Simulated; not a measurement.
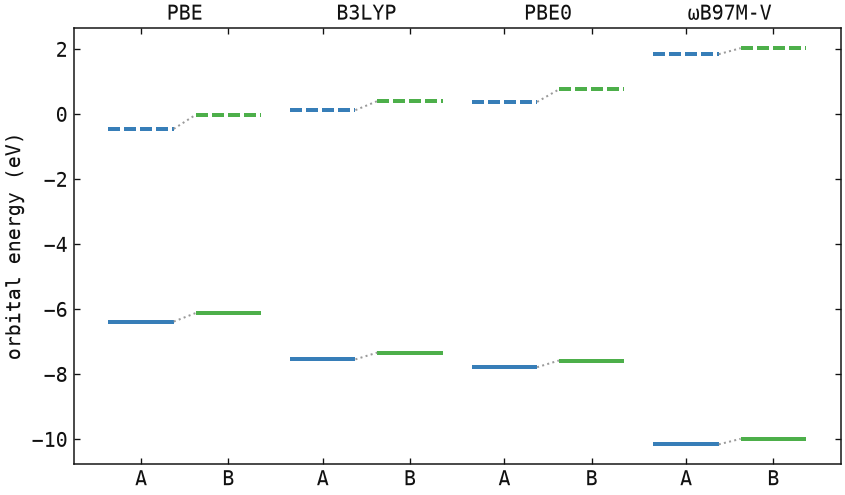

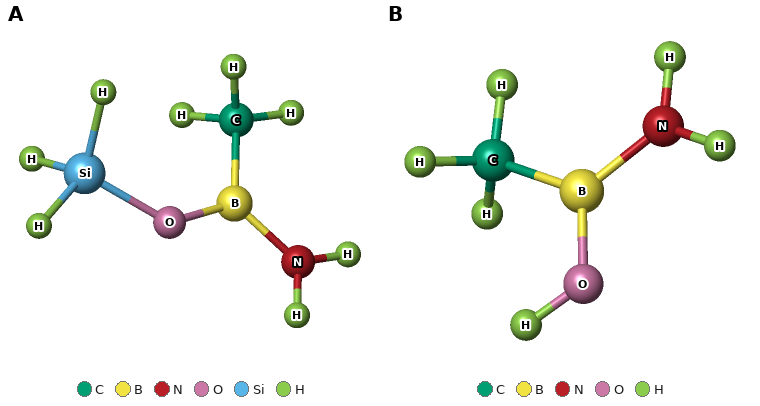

One change: A, CH₈BNOSi (SMILES CB(N)O[SiH3]), becomes B, CH₆BNO (SMILES CB(N)O). SiH₃ on O is replaced by H. HOMO (solid) and LUMO (dashed) computed in def2-TZVPP at PBE0-D4/def2-TZVP geometries, both minima by their frequencies, gas phase. Empty levels above zero depend strongly on the basis.

What does the change do to HOMO and LUMO?

Answer. PBE: the HOMO rises by 0.26 eV, the LUMO rises by 0.43 eV, and the separation goes from 5.93 to 6.10 eV. B3LYP: the HOMO rises by 0.21 eV, the LUMO rises by 0.28 eV, and the separation goes from 7.67 to 7.74 eV. PBE0: the HOMO rises by 0.21 eV, the LUMO rises by 0.38 eV, and the separation goes from 8.16 to 8.34 eV. ωB97M-V: the HOMO rises by 0.17 eV, the LUMO rises by 0.19 eV, and the separation goes from 12.00 to 12.02 eV.

Do the functionals agree on the effect?

Answer. They agree on the direction for both levels; the HOMO shift lies between 0.17 and 0.26 eV and the LUMO shift between 0.19 and 0.43 eV, while the separations themselves differ by up to 6.1 eV between functionals.

Note: one conformer of each flexible molecule.
